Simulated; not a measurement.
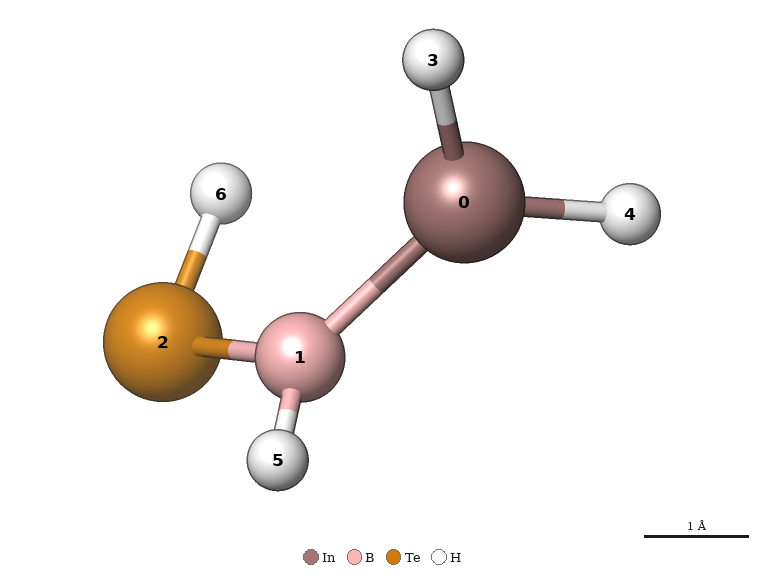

The picture shows the input geometry. Atoms are numbered from 0, in the order of the input.

Input file:

```yaml
crystal:
  periodic: [false, false, false]
  atoms:
    - {symbol: In, position_ang: [-1.081351, 0.257703, -0.810253]}
    - {symbol: B, position_ang: [0.071271, 0.058455, 1.086927]}
    - {symbol: Te, position_ang: [2.088195, -0.524868, 1.191973]}
    - {symbol: H, position_ang: [-1.945762, -1.070965, -1.505369]}
    - {symbol: H, position_ang: [-1.127662, 1.737681, -1.706731]}
    - {symbol: H, position_ang: [-0.368014, 0.267189, 2.179983]}
    - {symbol: H, position_ang: [2.363324, -0.725195, -0.436541]}
basis:
  gaussian: {orbitals: def2-SVP}
hamiltonian: {xc: {name: revPBE}, dispersion: d4}
md: {timestep: 0.5 fs, n_steps: 20, ensemble: nve, temperature: 1500, initial_velocities: maxwell_boltzmann, seed: 43}
```

Command:

```sh
dft run in.yaml --threads 2 --pin off --events-out ev --progress --plain --max-ram 4352MiB
```

What the program printed (its end):

```
mean field -13208.47201165 eV, -485.4023934041 hartree, gradient 9.0e-6 eV, S^2 0.000000; 1 other end points of the search recorded, 0 dependent functions left out
the calculation of the forces begins
reference -13208.47206855 eV, -485.4023954953 hartree; 27, 27 occupied and 59, 59 virtual orbitals, 1022 factors
md step    20: t =    10.00 fs  T =   616.3 K  F+E_penalty+E_count = -13208.83704021 eV  E_kin = 0.398346 eV  conserved = -13208.43869383 eV  (28 SCF iters, 3 dispersion substeps)
Total energy: -13208.83709712 eV, -485.4158100476 hartree
Atom 0 at    -1.081476     0.253074    -0.800022 Å, force    -0.513235     0.391515    -1.965180 eV/Å
Atom 1 at     0.027942     0.103054     1.058123 Å, force     1.136839    -0.656617    -0.080445 eV/Å
Atom 2 at     2.085457    -0.524802     1.190634 Å, force     0.675034     0.057536    -1.681519 eV/Å
Atom 3 at    -2.161648    -0.844557    -1.814635 Å, force     0.419470     0.307065     0.709878 eV/Å
Atom 4 at    -0.711356     1.629008    -2.003723 Å, force    -0.138917    -0.449565     0.629622 eV/Å
Atom 5 at    -0.217242     0.052501     2.219125 Å, force    -0.555154     0.229956     0.699514 eV/Å
Atom 6 at     2.837633    -0.587706    -0.556430 Å, force    -1.024037     0.120109     1.688130 eV/Å
Dipole moment:     0.145881    -0.096553     0.323547 e Å
```

Self-consistency was reached.

Cost: the run behind this (7 atoms in its input) needed 25 s of wall time on 2 threads of Arm Neoverse V2. The host was shared, and the program was a development build.
